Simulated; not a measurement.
**Simulated STM of Pt(100)-(3x1) missing row**

Aim: Tersoff-Hamann images and vacuum spectra of Pt(100)-(3x1) missing row.

Program: an electronic-structure code. Level of theory: plane-wave DFT, PBE-D3(BJ), built-in PAW, in the first sound run; inputs show where later runs differ. Results are calculated unless marked as measured.

## Step 1: Set-up

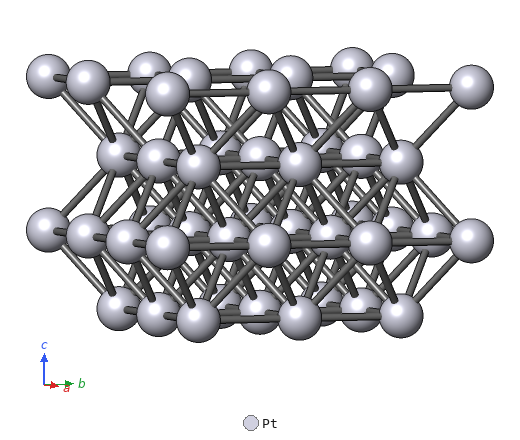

The cell as given, from the side, with the c axis up (platinum light grey). 1×3×1 cells are drawn. Some periodic images of atoms are drawn too.

The cell holds 11 atoms: 11 Pt. Its edges and angles: a = 8.316 Å, b = 2.772 Å, c = 22.880 Å, α = 90.0°, β = 90.0°, γ = 90.0°. Vacuum lies along c.

## Step 2: Relaxing the slab

The structure is relaxed first, because levels and dipoles at a surface follow the positions of the outer atoms.

File input.yaml:

```yaml
crystal:
  lattice:
    - [8.3155757468, 0.0, 0.0]
    - [0.0, 2.7718585823, 0.0]
    - [0.0, 0.0, 22.88]
  atoms:
    - { symbol: Pt, position: [0.16666667, 0.5, 0.3715034965] }
    - { symbol: Pt, position: [0.5, 0.5, 0.3715034965] }
    - { symbol: Pt, position: [0.83333333, 0.5, 0.3715034965] }
    - { symbol: Pt, position: [0.0, 0.0, 0.4571678322] }
    - { symbol: Pt, position: [0.33333333, 0.0, 0.4571678322] }
    - { symbol: Pt, position: [0.66666667, 0.0, 0.4571678322] }
    - { symbol: Pt, position: [0.16666667, 0.5, 0.5428321678] }
    - { symbol: Pt, position: [0.5, 0.5, 0.5428321678] }
    - { symbol: Pt, position: [0.83333333, 0.5, 0.5428321678] }
    - { symbol: Pt, position: [0.0, 0.0, 0.6284965035] }
    - { symbol: Pt, position: [0.33333333, 0.0, 0.6284965035] }
kpoints:
  mp_grid: { grid: [4, 10, 1] }
hamiltonian:
  xc: pbe
  dispersion: d3bj
scf:
  occupations: { method: fermi_dirac, width: 0.1 }
  convergence: { dr2_threshold: 1.0e-08 }
efield:
  axis: 3
  dipole_correction: true
  ramp_position: 0.97
  ramp_width: 0.06
relax:
  f_tol: 0.015
  max_steps: 90
  constraints: [{ sites: [0, 1, 2, 3, 4, 5] }]
output:
  write_potential: true
  write_density: true
  volumetric_format: npy
```

On the command line:

```console
> dft run input.yaml --threads 4 --pin off --max-ram 6144MiB --backend cpu --events-out ev --progress --plain --runs-dir out
```

Numbers of over 12 decimals in the logs are rounded to 6 here.

Log:

```text
Engine: dft, x86_64-unknown-linux-gnu
Pseudopotentials: kind: paw
Pseudopotential: Pt, paw, valence charge 18, recommended cutoff 420 eV (normal), Pt.paw
Functional definition: PBE
  parameter kappa = 0.804
  parameter beta = 0.066725
  exchange = pbe_x(kappa = kappa, mu = beta*pi^2/3)
  correlation = pbe_c(beta = beta)
Crystal: 11 atoms, lattice volume = 527.375 Å³
Basis set: ecut = 420 eV, 10335 PW (Γ), exchange–correlation on 120×40×320 points (8 copies of the dense FFT grid, shifted against one another)
Bands: 119, of which v1, the nominal top of the filled ones, is band 99 counted from 1 (98 counted from 0)
Symmetry: 4 space group operations
Space group: Pmm2 (ITA 25), of the structure as read, at distance tolerance 8.1e-5 Å
k-points: 18 of 40
Non-local potential: Pt, projectors of the file, l = 0: 3, l = 1: 2, l = 2: 2, l = 3: 1
PAW form: soft (Blöchl's): semilocal exchange-correlation on the pseudo side does not see the compensation charge
PAW one-centre angular grid: Pt, 590 points (default); XC on 64 Gauss nodes
Initial density: superposition of atomic densities (neutral atoms: chi_scale 0, normalization atom), corrected by the library's trained network
Initial wavefunctions: pseudopotential atomic-orbital guess
Functional: x = pbe(κ = 0.804, μ = 0.219515), c = pbe(β = 0.066725)
SCF iter   1: F=—  HF=-137753.589213 eV  |F-HF|=—  |Δ(HF+E_count)|=         —  Δρ=7.39e-3  dr2=1.87e0  ethr=1.77e-3  p=0.012 e·Å  D=4.00e-3 V/Å  ΔV_dip=-0.09 eV  dr2_dipole=3.07e-1  V_vac-E_F(+/−)=5.09/5.18 eV  ⟨swp⟩=7.9  Hψ=9034  notcnv=0  defer=67
efield: sawtooth ramp at fractional position 0.9700 (set: `efield.ramp_position`, or a place that a band, a saddle search or an elastic batch's reference lends), width 0.0600; the density the first Hamiltonian is built on has a dipole p = 0.012 e·Å; the dipole correction subtracts the counter field D = 4.00e-3 V/Å, which shifts the + side's vacuum level by -0.09 eV against the − side's; the planar-averaged density in the ramp window peaks in size at 1.1e-5 e/Å³
preconditioner: auto → LDOS  [metal: Δε(μ)=0.011 eV  Ē_g=6.859 eV  σ=0.100 eV  W_gap=0.03  n_scr=84 (ndim 8)  ℏωp=17.0 eV  f_vac=0.610  D(μ)=19.02/eV (n_scr^D=146)  β→1.0]
SCF iter   2: F=—  HF=-137753.549800 eV  |F-HF|=—  |Δ(HF+E_count)|=   3.94e-2  Δρ=4.84e-3  dr2=1.95e-1  ethr=9.45e-4  p=0.031 e·Å  D=1.07e-2 V/Å  ΔV_dip=-0.24 eV  dr2_dipole=4.33e-3  V_vac-E_F(+/−)=5.43/5.67 eV  ⟨swp⟩=2.2  Hψ=2673  notcnv=0  defer=106
SCF iter   3: F=—  HF=-137753.530723 eV  |F-HF|=—  |Δ(HF+E_count)|=   1.91e-2  Δρ=1.63e-3  dr2=1.14e-1  ethr=9.83e-5  p=0.027 e·Å  D=9.29e-3 V/Å  ΔV_dip=-0.21 eV  dr2_dipole=4.64e-3  V_vac-E_F(+/−)=5.35/5.57 eV  ⟨swp⟩=2.4  Hψ=3750  notcnv=0  defer=106
SCF iter   4: F=—  HF=-137753.521840 eV  |F-HF|=—  |Δ(HF+E_count)|=   8.88e-3  Δρ=6.78e-4  dr2=6.28e-3  ethr=5.77e-5  p=0.030 e·Å  D=1.04e-2 V/Å  ΔV_dip=-0.24 eV  dr2_dipole=3.86e-5  V_vac-E_F(+/−)=5.42/5.66 eV  ⟨swp⟩=2.0  Hψ=2844  notcnv=0  defer=106
SCF iter   5: F=—  HF=-137753.521924 eV  |F-HF|=—  |Δ(HF+E_count)|=   8.33e-5  Δρ=2.98e-4  dr2=1.42e-3  ethr=3.17e-6  p=0.030 e·Å  D=1.04e-2 V/Å  ΔV_dip=-0.24 eV  dr2_dipole=7.98e-5  V_vac-E_F(+/−)=5.42/5.66 eV  ⟨swp⟩=2.1  Hψ=2936  notcnv=0  defer=106
SCF iter   6: F=—  HF=-137753.521990 eV  |F-HF|=—  |Δ(HF+E_count)|=   6.62e-5  Δρ=9.82e-5  dr2=2.28e-4  ethr=7.19e-7  p=0.030 e·Å  D=1.03e-2 V/Å  ΔV_dip=-0.24 eV  dr2_dipole=7.87e-6  V_vac-E_F(+/−)=5.42/5.65 eV  ⟨swp⟩=1.4  Hψ=2205  notcnv=0  defer=106
SCF iter   7: F=—  HF=-137753.522014 eV  |F-HF|=—  |Δ(HF+E_count)|=   2.45e-5  Δρ=4.54e-5  dr2=2.42e-5  ethr=1.15e-7  p=0.030 e·Å  D=1.03e-2 V/Å  ΔV_dip=-0.23 eV  dr2_dipole=4.57e-7  V_vac-E_F(+/−)=5.42/5.65 eV  ⟨swp⟩=1.8  Hψ=2347  notcnv=0  defer=106
SCF iter   8: F=—  HF=-137753.522007 eV  |F-HF|=—  |Δ(HF+E_count)|=   7.15e-6  Δρ=1.53e-5  dr2=4.76e-6  ethr=1.22e-8  p=0.030 e·Å  D=1.02e-2 V/Å  ΔV_dip=-0.23 eV  dr2_dipole=7.96e-8  V_vac-E_F(+/−)=5.42/5.65 eV  ⟨swp⟩=2.0  Hψ=2902  notcnv=0  defer=106
SCF iter   9: F=—  HF=-137753.521564 eV  |F-HF|=—  |Δ(HF+E_count)|=   4.43e-4  Δρ=7.22e-6  dr2=7.05e-7  ethr=2.40e-9  p=0.030 e·Å  D=1.02e-2 V/Å  ΔV_dip=-0.23 eV  dr2_dipole=5.15e-9  V_vac-E_F(+/−)=5.42/5.65 eV  ⟨swp⟩=2.1  Hψ=3047  notcnv=0  defer=100
SCF iter  10: F=—  HF=-137753.521564 eV  |F-HF|=—  |Δ(HF+E_count)|=   2.29e-7  Δρ=3.37e-6  dr2=1.60e-7  ethr=3.56e-10  p=0.030 e·Å  D=1.02e-2 V/Å  ΔV_dip=-0.23 eV  dr2_dipole=4.79e-9  V_vac-E_F(+/−)=5.42/5.65 eV  ⟨swp⟩=2.1  Hψ=3049  notcnv=0  defer=100
SCF iter  11: F=—  HF=-137753.521564 eV  |F-HF|=—  |Δ(HF+E_count)|=   2.30e-8  Δρ=1.73e-6  dr2=3.75e-8  ethr=8.06e-11  p=0.030 e·Å  D=1.02e-2 V/Å  ΔV_dip=-0.23 eV  dr2_dipole=1.94e-11  V_vac-E_F(+/−)=5.42/5.65 eV  ⟨swp⟩=3.1  Hψ=3877  notcnv=0  defer=100
SCF iter  12: F=-137753.521564 eV  HF=-137753.521564 eV  |F-HF|=9.17e-9  |Δ(HF+E_count)|=   2.72e-8  Δρ=7.85e-7  dr2=7.43e-9  ethr=5.05e-12  p=0.030 e·Å  D=1.02e-2 V/Å  ΔV_dip=-0.23 eV  dr2_dipole=2.82e-11  V_vac-E_F(+/−)=5.42/5.65 eV  ⟨swp⟩=9.2  Hψ=14329  notcnv=0
SCF 1 converged in 12 iterations: F = -137753.521564 eV  dr2 = 7.43e-9
  greatest PAW one-centre occupation: 1.000 electrons in one spin orbital (limit 2), on the Pt atom at site 5 (counted from 0), in its partial waves of l = 0
relax step   1: F+E_penalty+E_count = -137753.52156415 eV  Δ(F+E_penalty+E_count) = +0.000e0 eV  max|allowed force component| = 7.472e-1 eV/Å  Δτ_max = 0.0000 Å  (12 SCF iters, accepted)
Initial density: handed on by an earlier stage of this run
Initial wavefunctions: those handed on with the density
iter 1 solved again at ethr=3.08e-3 eV; its pass at ethr=3.10e-3 eV (dr2=6.10e0 eV) is discarded
SCF iter   1: F=—  HF=-137753.902575 eV  |F-HF|=—  |Δ(HF+E_count)|=         —  Δρ=1.68e-2  dr2=6.06e0  ethr=3.08e-3  p=0.030 e·Å  D=1.02e-2 V/Å  ΔV_dip=-0.23 eV  dr2_dipole=1.60e0  V_vac-E_F(+/−)=5.36/5.60 eV  ⟨swp⟩=1.0  Hψ=7964  notcnv=0  defer=68
efield: sawtooth ramp at fractional position 0.9700 (set: `efield.ramp_position`, or a place that a band, a saddle search or an elastic batch's reference lends), width 0.0600; the density the first Hamiltonian is built on has a dipole p = 0.030 e·Å; the dipole correction subtracts the counter field D = 1.02e-2 V/Å, which shifts the + side's vacuum level by -0.23 eV against the − side's; the planar-averaged density in the ramp window peaks in size at 6.3e-7 e/Å³
preconditioner: auto → LDOS  [metal: Δε(μ)=0.009 eV  Ē_g=7.051 eV  σ=0.100 eV  W_gap=0.02  n_scr=84 (ndim 8)  ℏωp=17.0 eV  f_vac=0.616  D(μ)=17.55/eV (n_scr^D=128)  β→1.0]
[...]
SCF iter  10: F=—  HF=-137753.747784 eV  |F-HF|=—  |Δ(HF+E_count)|=   8.08e-8  Δρ=1.22e-6  dr2=2.12e-8  ethr=5.05e-12  p=0.028 e·Å  D=9.72e-3 V/Å  ΔV_dip=-0.22 eV  dr2_dipole=2.81e-10  V_vac-E_F(+/−)=5.44/5.66 eV  ⟨swp⟩=9.7  Hψ=14616  notcnv=0
SCF iter  11: F=-137753.747784 eV  HF=-137753.747784 eV  |F-HF|=1.05e-8  |Δ(HF+E_count)|=   2.28e-8  Δρ=5.93e-7  dr2=4.27e-9  ethr=5.05e-12  p=0.028 e·Å  D=9.72e-3 V/Å  ΔV_dip=-0.22 eV  dr2_dipole=1.61e-12  V_vac-E_F(+/−)=5.44/5.66 eV  ⟨swp⟩=9.0  Hψ=13831  notcnv=0
SCF 3 converged in 11 iterations: F = -137753.747784 eV  dr2 = 4.27e-9
relax step   3: F+E_penalty+E_count = -137753.74778376 eV  Δ(F+E_penalty+E_count) = -3.207e-2 eV  max|allowed force component| = 4.946e-2 eV/Å  Δτ_max = 0.0618 Å  (11 SCF iters, accepted)
SCF iter   1: F=—  HF=-137753.748902 eV  |F-HF|=—  |Δ(HF+E_count)|=         —  Δρ=5.24e-4  dr2=8.57e-4  ethr=5.33e-5  p=0.028 e·Å  D=9.72e-3 V/Å  ΔV_dip=-0.22 eV  dr2_dipole=7.43e-5  V_vac-E_F(+/−)=5.44/5.66 eV  ⟨swp⟩=2.0  Hψ=3483  notcnv=0  defer=114
efield: sawtooth ramp at fractional position 0.9700 (set: `efield.ramp_position`, or a place that a band, a saddle search or an elastic batch's reference lends), width 0.0600; the density the first Hamiltonian is built on has a dipole p = 0.028 e·Å; the dipole correction subtracts the counter field D = 9.72e-3 V/Å, which shifts the + side's vacuum level by -0.22 eV against the − side's; the planar-averaged density in the ramp window peaks in size at 8.4e-7 e/Å³
preconditioner: auto → LDOS  [metal: Δε(μ)=0.016 eV  Ē_g=7.016 eV  σ=0.100 eV  W_gap=0.04  n_scr=84 (ndim 8)  ℏωp=17.0 eV  f_vac=0.614  D(μ)=18.56/eV (n_scr^D=138)  β→1.0]
SCF iter   2: F=—  HF=-137753.748879 eV  |F-HF|=—  |Δ(HF+E_count)|=   2.24e-5  Δρ=2.21e-4  dr2=5.77e-4  ethr=4.33e-7  p=0.028 e·Å  D=9.60e-3 V/Å  ΔV_dip=-0.22 eV  dr2_dipole=7.89e-5  V_vac-E_F(+/−)=5.44/5.66 eV  ⟨swp⟩=3.0  Hψ=4801  notcnv=0  defer=114
SCF iter   3: F=—  HF=-137753.748748 eV  |F-HF|=—  |Δ(HF+E_count)|=   1.32e-4  Δρ=6.79e-5  dr2=6.40e-5  ethr=2.91e-7  p=0.029 e·Å  D=9.78e-3 V/Å  ΔV_dip=-0.22 eV  dr2_dipole=2.00e-6  V_vac-E_F(+/−)=5.44/5.66 eV  ⟨swp⟩=2.0  Hψ=3405  notcnv=0  defer=114
SCF iter   4: F=—  HF=-137753.748765 eV  |F-HF|=—  |Δ(HF+E_count)|=   1.73e-5  Δρ=2.68e-5  dr2=7.10e-6  ethr=3.23e-8  p=0.028 e·Å  D=9.77e-3 V/Å  ΔV_dip=-0.22 eV  dr2_dipole=5.24e-12  V_vac-E_F(+/−)=5.44/5.66 eV  ⟨swp⟩=2.3  Hψ=3138  notcnv=0  defer=114
SCF iter   5: F=—  HF=-137753.748303 eV  |F-HF|=—  |Δ(HF+E_count)|=   4.62e-4  Δρ=1.15e-5  dr2=1.86e-6  ethr=3.58e-9  p=0.028 e·Å  D=9.77e-3 V/Å  ΔV_dip=-0.22 eV  dr2_dipole=1.41e-8  V_vac-E_F(+/−)=5.44/5.66 eV  ⟨swp⟩=3.0  Hψ=3658  notcnv=0  defer=114
SCF iter   6: F=—  HF=-137753.748304 eV  |F-HF|=—  |Δ(HF+E_count)|=   3.44e-7  Δρ=6.39e-6  dr2=7.25e-7  ethr=9.39e-10  p=0.028 e·Å  D=9.77e-3 V/Å  ΔV_dip=-0.22 eV  dr2_dipole=2.66e-12  V_vac-E_F(+/−)=5.44/5.66 eV  ⟨swp⟩=2.4  Hψ=2882  notcnv=0  defer=114
SCF iter   7: F=—  HF=-137753.748304 eV  |F-HF|=—  |Δ(HF+E_count)|=   1.73e-7  Δρ=2.50e-6  dr2=8.86e-8  ethr=3.66e-10  p=0.028 e·Å  D=9.77e-3 V/Å  ΔV_dip=-0.22 eV  dr2_dipole=2.11e-9  V_vac-E_F(+/−)=5.44/5.66 eV  ⟨swp⟩=1.6  Hψ=2405  notcnv=0  defer=114
SCF iter   8: F=-137753.748304 eV  HF=-137753.748304 eV  |F-HF|=2.23e-8  |Δ(HF+E_count)|=   6.93e-8  Δρ=7.47e-7  dr2=4.77e-9  ethr=5.05e-12  p=0.028 e·Å  D=9.77e-3 V/Å  ΔV_dip=-0.22 eV  dr2_dipole=8.17e-11  V_vac-E_F(+/−)=5.44/5.66 eV  ⟨swp⟩=8.4  Hψ=15428  notcnv=0
SCF 4 converged in 8 iterations: F = -137753.748304 eV  dr2 = 4.77e-9
relax step   4: F+E_penalty+E_count = -137753.74830404 eV  Δ(F+E_penalty+E_count) = -5.203e-4 eV  max|allowed force component| = 1.156e-2 eV/Å  Δτ_max = 0.0101 Å  (8 SCF iters, accepted)
NSCF: frozen V_eff on 18 k-points
the band table was solved once a step of the walk had ended and its energy, with any forces and stress, was formed, with the checks that follow a solve (11136 applications of the Hamiltonian). They found nothing against the state; the energy, forces and stress were not computed again (output.eigenvalues in the input reference)
WARN: The output density's exchange-correlation potential varies sharply where the density is thin. Do not read a vacuum level from v_tot or v_xc, or from such a field of the output density. On a cell that repeats whose density bears no net charge and no dipole along the vacuum's axis use v_es (v_loc + v_h of the components); under efield.dipole_correction with no amplitude use v_es + v_field, which holds any externa [...]
SCF converged after 8 iterations
Free energy (F): -137753.748304 eV
Harris-Foulkes:  -137753.748304 eV  (|F-HF|=2.23e-8)
Internal energy: -137753.152461 eV  (E = F + TS)
E sigma→0 (E₀):  -137753.450382 eV
Entropy (-TS):   -0.595843 eV (-54.168 meV/atom)
Fermi energy:    3.520535 eV
Dipole field:    D = 0.009761 V/Å  (p = 0.028447 e·Å, saw-weighted, corrected)
Work function:   Φ+ = 5.4386 eV   Φ− = 5.6619 eV
Levels:          The Fermi level and band energies are counted from a zero that moves with the ramp; work functions are not
--- Per-component energies (eV) ---
  E_band       = -5268.433220
  E_kinetic    = 7006.609672
  E_local      = -292380.674173  (includes V_loc(G=0)·N_el)
  E_nonlocal   = 2203.114199
  E_hartree    = 142199.075162
  E_xc         = -2871.260660
  E_vxc        = -3319.377512  (∫ρ·V_xc dr)
  E_paw        = -103995.830056  (= ΣΔE_a)
  E_vpaw       = -3176.813983  (= ΣTr[D̂ρ^β])
  E_aug_tail   = 0.002170  (compensation charges beyond the density's cutoff)
  E_efield     = 0.000139  (sawtooth field / dipole correction)
  E_vefield    = 0.547601  (∫n·V_field dr)
  E_ewald      = 110091.533824
  E_disp       = -5.722738  (pairwise vdW)
  E_smearing   = -0.595843  (= −TS)
  E_closure    = -0.000000  (closes the sum)
  Σ components = -137753.748304   (vs F -137753.748304, Δ=0.00e0)
--- Forces (eV/Å), atoms counted from 1 ---
  atom   1  Pt     0.00000000     0.00000000    -0.06623076
  atom   2  Pt    -0.11836444     0.00000000     0.11172690
  atom   3  Pt     0.11836444     0.00000000     0.11172690
  atom   4  Pt    -0.42139214     0.00000000    -0.29936751
  atom   5  Pt     0.42139214     0.00000000    -0.29936751
  atom   6  Pt     0.00000000     0.00000000     0.41906061
  atom   7  Pt     0.00000000     0.00000000     0.00601258
  atom   8  Pt     0.01156038     0.00000000     0.00550375
  atom   9  Pt    -0.01156038     0.00000000     0.00550375
  atom  10  Pt    -0.00383732     0.00000000     0.00270356
  atom  11  Pt     0.00383732     0.00000000     0.00270356
  max |Σ_I F_I| component: 2.42e-5 eV/Å
--- Band table (eV; the first three rows and the last of 18) ---
  k-point 0: bands = [... 95 lower, 2.9296, 3.0499, 3.1855, 3.3138, 3.4433, 3.5394, 3.5608, 3.6566, ... 16 higher]
  k-point 1: bands = [... 95 lower, 2.9912, 2.9932, 3.0642, 3.3031, 3.3401, 3.4149, 3.4367, 3.5527, ... 16 higher]
  k-point 2: bands = [... 95 lower, 2.8451, 2.8715, 3.0040, 3.3213, 3.3994, 3.4232, 3.5362, 3.7294, ... 16 higher]
  k-point 17: bands = [... 95 lower, 3.8337, 4.0333, 4.1152, 4.6068, 5.7094, 5.8193, 5.8388, 5.9778, ... 16 higher]
--- Relaxed structure (4 steps of the walk, 4 accepted, 0 SCFs on fresh bases) ---
  F+E_penalty+E_count = -137753.74830404 eV   max|allowed force component| = 1.156e-2 eV/Å
  atoms:
    - { symbol: Pt, position: [0.166667, 0.5, 0.3715034965] }
    - { symbol: Pt, position: [0.500000, 0.5, 0.3715034965] }
    - { symbol: Pt, position: [0.833333, 0.5, 0.3715034965] }
    - { symbol: Pt, position: [1.6666666607429387e-9, 0.0, 0.457168] }
    - { symbol: Pt, position: [0.333333, 0.0, 0.457168] }
    - { symbol: Pt, position: [0.666667, 0.0, 0.457168] }
    - { symbol: Pt, position: [0.166667, 0.5, 0.538859] }
    - { symbol: Pt, position: [0.510371, 0.5, 0.546810] }
    - { symbol: Pt, position: [0.822962, 0.5, 0.546810] }
    - { symbol: Pt, position: [0.00450442, 0.0, 0.622676] }
    - { symbol: Pt, position: [0.328829, 0.0, 0.622676] }
```

The job ended after 62 s (4 threads of AMD EPYC 9R14 (Zen 4), shared host; peak memory 1.9 GiB).

Relaxation path:

```
step  energy less that of the first step (eV)  largest force component (eV/Å)
   1                                   0.0000                          0.7472
   2                                  -0.1942                          0.5681
   3                                  -0.2262                          0.0495
   4                                  -0.2267                          0.0116
```

The run keeps the 4 symmetry operations that it works with, so distortions that break them were not tested.

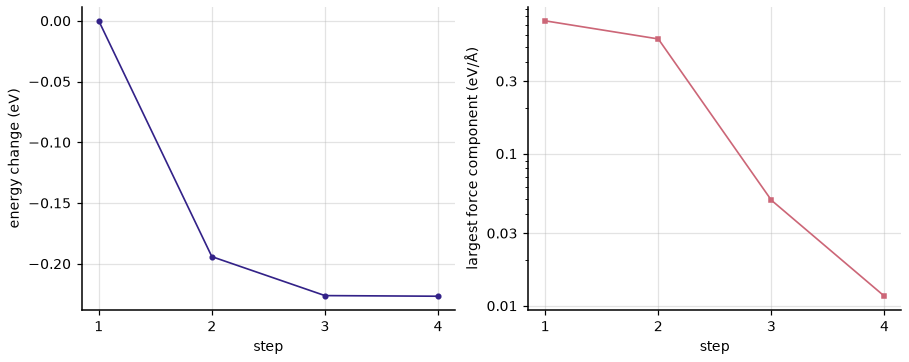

Energy and largest force along the relaxation.

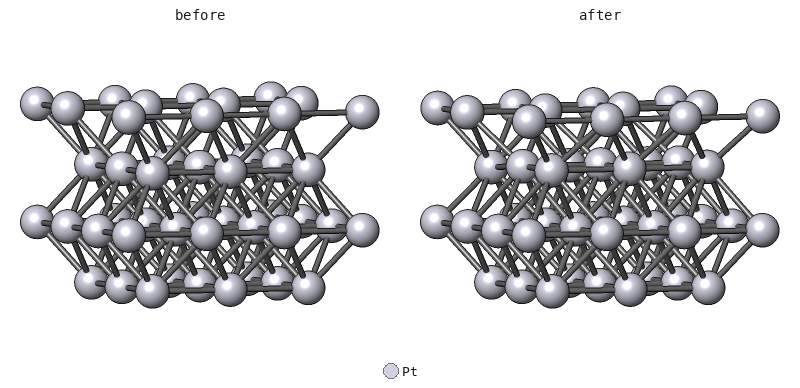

Before and after, at one scale.

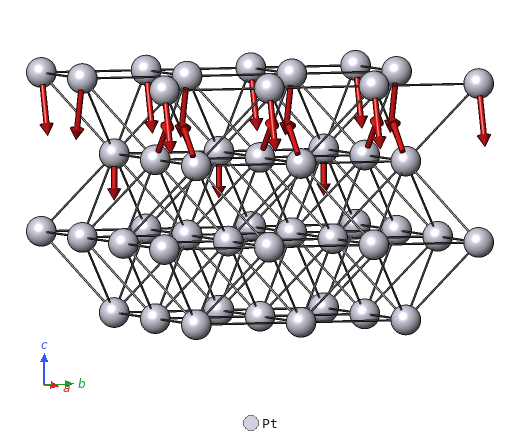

Displacements in the relaxation, exaggerated; the longest in the cell stands for 0.14 Å. 1×3×1 cells are drawn. Some periodic images of atoms are drawn too.

The atoms that moved most (Å):

```csv
atom,dx,dy,dz,length
Pt10,0.037,0.000,-0.133,0.138
Pt11,-0.037,0.000,-0.133,0.138
Pt8,0.086,0.000,0.091,0.125
Pt9,-0.086,0.000,0.091,0.125
Pt7,0.000,0.000,-0.091,0.091
```

This step gave:

- energy at zero smearing: -137753.4504 eV
- work function, upper face: 5.439 eV
- work function, lower face: 5.662 eV
- dipole along the normal: 0.02845 e·Å
- step between the vacuum levels: -0.2233 eV

The relaxation took 4 steps and lowered the energy by 0.23 eV; the largest force on the free atoms ends at 0.012 eV/Å.

The work function of the upper face is 5.44 eV.

[end of part 1 of 3]

[Logs are printed without paths, hosts, clocks, repeated set-up lines and the standing remarks that a program may print on its own settings, such as how far it seeks lower states.]

[Hosts, paths, dates, database ids (printed as entryN), source tags and the programs' standing remarks are cut or masked in the printed files.]
